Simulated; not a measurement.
# FeOsC4N4: what the fields show

```yaml
crystal:
  lattice:
    - [5.61508, 0.00000, 0.00000]
    - [0.00000, 5.61508, 0.00000]
    - [0.00000, 0.00000, 5.61508]
  atoms:
    - { symbol: Fe, position: [0.00000, 0.00000, 0.00000] }
    - { symbol: Os, position: [0.50000, 0.50000, 0.50000] }
    - { symbol: C, position: [0.18292, 0.18292, 0.18292] }
    - { symbol: C, position: [0.18292, 0.81708, 0.81708] }
    - { symbol: C, position: [0.81708, 0.18292, 0.81708] }
    - { symbol: C, position: [0.81708, 0.81708, 0.18292] }
    - { symbol: N, position: [0.30739, 0.30739, 0.30739] }
    - { symbol: N, position: [0.30739, 0.69261, 0.69261] }
    - { symbol: N, position: [0.69261, 0.30739, 0.69261] }
    - { symbol: N, position: [0.69261, 0.69261, 0.30739] }
```

Space group P-43m; a structure generated by program, which may or may not match a known phase; computed without spin polarisation.

The calculation used DFT PBE, scalar-relativistic, plane waves, PAW.

In a PAW calculation such maps are meaningful between the atoms, not at the nuclei.

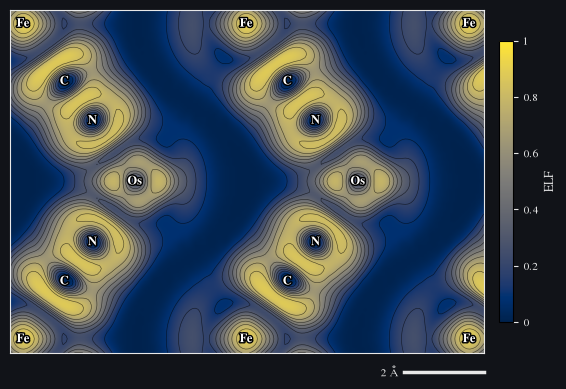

Figure 1. Electron localisation function on the (11̄0) plane of the conventional cell.

Interpret the plot.

Atoms in the plane: Fe, Os, C and N. C–N (1.21 Å): the ELF peaks at about 0.85 between the atoms. Fe–C (1.78 Å): the ELF peaks at about 0.90 in the valence shell of C, 0.6 Å from its nucleus, and is about 0.30 at the midpoint. Os–N (1.87 Å): the ELF peaks at about 0.80 in the valence shell of N, 0.6 Å from its nucleus, and is about 0.25 at the midpoint. The features right at Fe and Os lie inside the PAW spheres, where the map follows smoothed inner orbitals and isn't to be read closely.

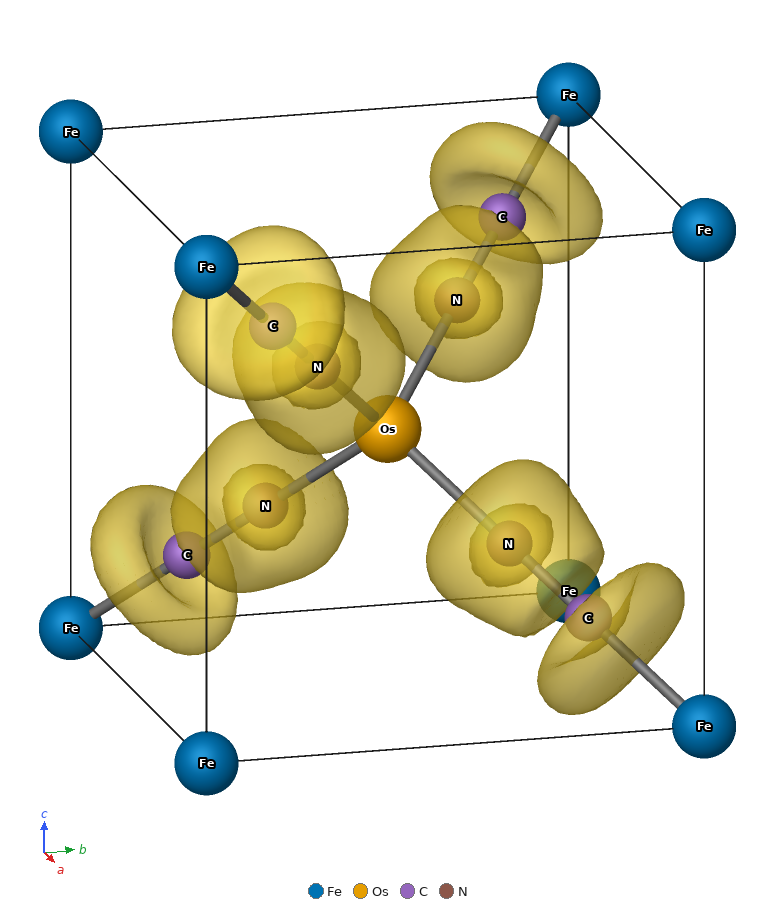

Figure 2. Isosurface of the ELF at 0.7 (yellow), seen slightly off an axis. Core shells and regions of very low density are left out. Sticks mark near contacts.

What do the ELF domains correspond to?

At this value the surface marks out four lobes of the valence shell of C pointing towards Fe (polar bonds) and four regions on N in which the atom's valence shell and bonds are merged, counted in one cell of 10 atoms. Regions shared between cells count once.

Does the calculation make it a metal, or give it a gap?

It is metallic or semimetallic at this level of theory: no gap opens; semilocal functionals without U, or without the true magnetic order, often close the gap of such compounds.

The PBE single point behind this (10 atoms in its input) took 9.1 min (wall time) on one thread of Arm Neoverse N1, with a peak memory of 0.78 GiB. Command: `dft run input.yaml --threads 1 --pin off --max-ram 2560MiB --backend cpu --events-out ev --progress --plain --runs-dir out`. The host was shared with other jobs. The program was a development build.
